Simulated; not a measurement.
**Diphenyliodonium hydroxide (C₁₂H₁₁IO): reading failed and doubtful runs**

Aim: try 1 input for diphenyliodonium hydroxide (C₁₂H₁₁IO) as typed, read how each ends, and find what has to change.

Program: an electronic-structure code, Gaussian basis. Level of theory: the settings change from run to run. These are calculated values, not measurements.

6 further runs of the same task are left out: 5 that didn't finish, 1 set aside as unsound or not needed. Runs told in other sessions of the task aren't counted.

### 1 The geometry

An earlier PBE-D4/def2-SVP relaxation fixed the geometry. I takes a core potential in def2 sets; no spin-orbit term is included.

SMILES `[OH-].c1ccc([I+]c2ccccc2)cc1`, 25 atoms, charge 0, spin multiplicity 1.

Atoms are counted from 1 here; the program's logs count them from 0.

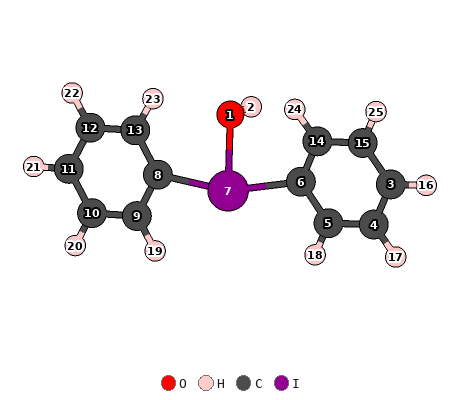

The geometry (oxygen red, hydrogen pink, carbon dark grey, iodine purple); atoms are numbered from 1 in the order of the file.

### 2 Input 1

Contents of in.yaml:

```yaml
crystal:
  periodic: [false, false, false]
  atoms:
    - {symbol: O, position_ang: [-0.834020, -0.903574, 1.077341]}
    - {symbol: H, position_ang: [-1.724701, -0.810653, 0.674706]}
    - {symbol: C, position_ang: [-1.542968, 4.239526, 2.179808]}
    - {symbol: C, position_ang: [-0.959385, 4.331032, 0.906262]}
    - {symbol: C, position_ang: [-0.484924, 3.170779, 0.268607]}
    - {symbol: C, position_ang: [-0.600290, 1.934489, 0.914524]}
    - {symbol: I, position_ang: [0.365578, 0.266400, -0.254001]}
    - {symbol: Xx, position_ang: [0.848348, -1.779971, -1.061541]}
    - {symbol: C, position_ang: [1.613092, -1.700437, -2.230656]}
    - {symbol: C, position_ang: [2.045716, -2.883554, -2.855593]}
    - {symbol: C, position_ang: [1.706298, -4.128922, -2.303232]}
    - {symbol: C, position_ang: [0.937900, -4.191060, -1.129296]}
    - {symbol: C, position_ang: [0.501627, -3.012494, -0.497309]}
    - {symbol: C, position_ang: [-1.180609, 1.826174, 2.184205]}
    - {symbol: C, position_ang: [-1.651048, 2.991581, 2.815334]}
    - {symbol: H, position_ang: [-1.917011, 5.146403, 2.679004]}
    - {symbol: H, position_ang: [-0.876545, 5.306579, 0.401883]}
    - {symbol: H, position_ang: [-0.027762, 3.243869, -0.734893]}
    - {symbol: H, position_ang: [1.878983, -0.720446, -2.668026]}
    - {symbol: H, position_ang: [2.646141, -2.828915, -3.777208]}
    - {symbol: H, position_ang: [2.042774, -5.056229, -2.791528]}
    - {symbol: H, position_ang: [0.674351, -5.168667, -0.695349]}
    - {symbol: H, position_ang: [-0.099336, -3.032052, 0.421111]}
    - {symbol: H, position_ang: [-1.256521, 0.838997, 2.659611]}
    - {symbol: H, position_ang: [-2.105678, 2.921166, 3.816226]}
basis:
  gaussian: {orbitals: def2-TZVP, final_grid: {core_spheres: 20, valence_spheres: 16, degree: 47}, nuclear_model: gaussian}
hamiltonian: {xc: {name: wB97M-V}}
```

Started as:

```bash
$ dft run in.yaml --threads 4 --pin off --events-out ev --progress --plain --max-ram 6963MiB
```

Output:

```text
Error: YAML parse error: error: line 11 column 16: `Xx` is not an element symbol (H … Og, case-exact)
  --> <input>:11:16
   |
 9 |     - {symbol: C, position_ang: [-0.600290, 1.934489, 0.914524]}
10 |     - {symbol: I, position_ang: [0.365578, 0.266400, -0.254001]}
11 |     - {symbol: Xx, position_ang: [0.848348, -1.779971, -1.061541]}
   |                ^ `Xx` is not an element symbol (H … Og, case-exact)
12 |     - {symbol: C, position_ang: [1.613092, -1.700437, -2.230656]}
13 |     - {symbol: C, position_ang: [2.045716, -2.883554, -2.855593]}
   |
```

Run time: 0.05 s. Hardware: 4 threads of Arm Neoverse V2, shared host.

What is wrong: The program refused the input. An element symbol is wrong. Fix: correct the symbol.

### 3 How the tries ended

```csv
input,level,ended,cause,time
1,wB97M-V/def2-TZVP,refused,an element symbol is wrong,0.05 s
```

**Reading.** 1 refused. A refusal costs next to no computing time.
